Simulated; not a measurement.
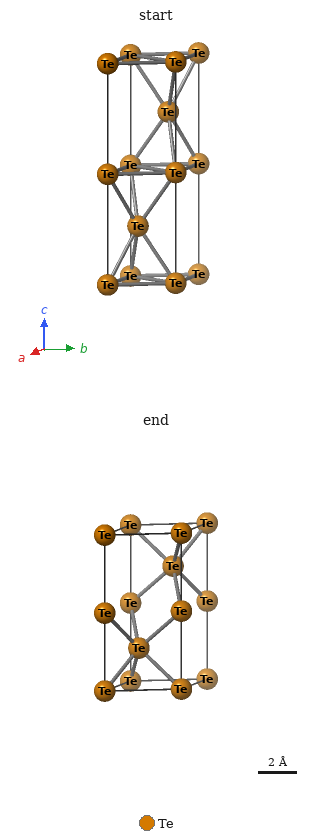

The structure of crystalline Te (built on the dhcp_194 type) (coarse preliminary run) before (top) and after (bottom) a relaxation, at one scale.

The picture is a ball-and-stick view of the cell of the calculation, seen slightly off an axis.

Case: dhcp type (P6_3/mmc, No. 194).

All numbers below come from an electronic-structure code, DFT r2SCAN, scalar-relativistic, plane waves, PAW.

The input:
```yaml
crystal:
  lattice:
    - [3.7111317844, 0.0, 0.0]
    - [-1.8555658922, 3.2139344021, 0.0]
    - [0.0, 0.0, 11.9691324814]
  atoms:
    - { symbol: Te, position: [0.0, 0.0, 0.0] }
    - { symbol: Te, position: [0.0, 0.0, 0.5] }
    - { symbol: Te, position: [0.3333333333, 0.6666666667, 0.75] }
    - { symbol: Te, position: [0.6666666667, 0.3333333333, 0.25] }
basis:
  ecutwfc: 500
kpoints:
  mp_grid: { grid: [6, 6, 2] }
hamiltonian:
  xc: r2scan
scf:
  occupations: { method: gaussian, width: 0.1 }
  lower_state_search: "off"
output:
  forces: true
  stress: true
  eigenvalues: true
relax:
  adjacent_minimum: "off"
  f_tol: 0.04
  max_steps: 70
  cell: { stress_tol: 0.4 }
```

Question: Describe what moved and what it gained.

Answer: The energy falls by 601 meV per atom in 9 accepted moves (10 points after the start). All forces vanish by symmetry, so only the cell relaxes. Pressure: −7.04 GPa at the start and −0.14 GPa at the end. At 1 point the geometry stayed and the basis and grid were re-selected for the new cell (energy shift of 0.6 meV per atom at most each time). No atom moves by more than 0.005 Å relative to the cell. Cell: a = b 3.711 → 4.181 Å (+12.7 %), c 11.969 → 8.437 Å (−29.5 %). Volume −10.5 %. Near-neighbour distances that change, for instance: Te1–Te3 3.680 → 3.206 Å, Te1–Te1 3.711 → 4.181 Å. The space group stays P6_3/mmc (No. 194). The run took roughly 100 core-seconds on a shared host.
